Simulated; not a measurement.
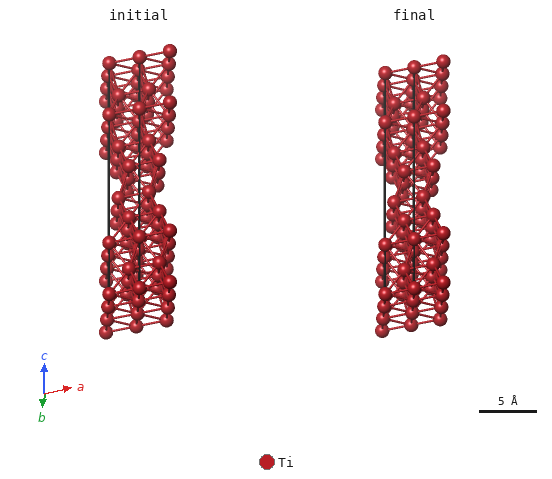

The structure of crystalline Ti (built on the samarium (9R)_166 type) (coarse preliminary run) before (left) and after (right) a relaxation, at one scale.

The picture is a ball-and-stick view of the conventional cell (3 times the calculation's cell), repeated 2 × 3 × 1 with one cell outlined, seen from a free direction. Lengths and directions refer to the drawn axes.

Case: samarium (9R) type (R-3m, No. 166).

Computed with an electronic-structure code, DFT r2SCAN, scalar-relativistic, plane waves, PAW.

Input
```yaml
crystal:
  lattice:
    - [1.5245660577, 0.8802086238, 7.3681320941]
    - [-1.5245660577, 0.8802086238, 7.3681320941]
    - [0.0, -1.7604172477, 7.3681320941]
  atoms:
    - { symbol: Ti, position: [0.0, 0.0, 0.0] }
    - { symbol: Ti, position: [0.22222, 0.22222, 0.22222] }
    - { symbol: Ti, position: [0.77778, 0.77778, 0.77778] }
basis:
  ecutwfc: 500
kpoints:
  mp_grid: { grid: [6, 6, 6] }
hamiltonian:
  xc: r2scan
scf:
  occupations: { method: gaussian, width: 0.1 }
  lower_state_search: "off"
output:
  forces: true
  stress: true
  eigenvalues: true
relax:
  adjacent_minimum: "off"
  f_tol: 0.04
  max_steps: 70
  cell: { stress_tol: 0.4 }
```

### Describe what moved and what it gained.

The largest moves relative to the cell, 0.014 Å, are those of Ti2 and Ti3. Ti3 goes along −c. The volume changes by −12.1 %, with a = b 3.049 → 2.922 Å (−4.2 %), c 22.104 → 21.157 Å (−4.3 %). Near-neighbour distances that change, for instance: Ti1–Ti2 3.022 → 2.882 Å, Ti1–Ti1 3.049 → 2.922 Å, Ti2–Ti3 3.022 → 2.917 Å. The space group stays R-3m (No. 166). Over 3 accepted moves (4 points after the start) the energy falls by 0.300 eV per cell of the calculation. The largest force component goes from 0.078 to 0.0025 eV/Å. Pressure: −12.03 GPa at the start and −0.06 GPa at the end. The SCF was repeated once at an unchanged geometry on a basis and grid sized afresh for the cell, which shifted the energy by 3.4 meV per cell of the calculation at most. The run took of the order of 30 core-seconds on a shared host.
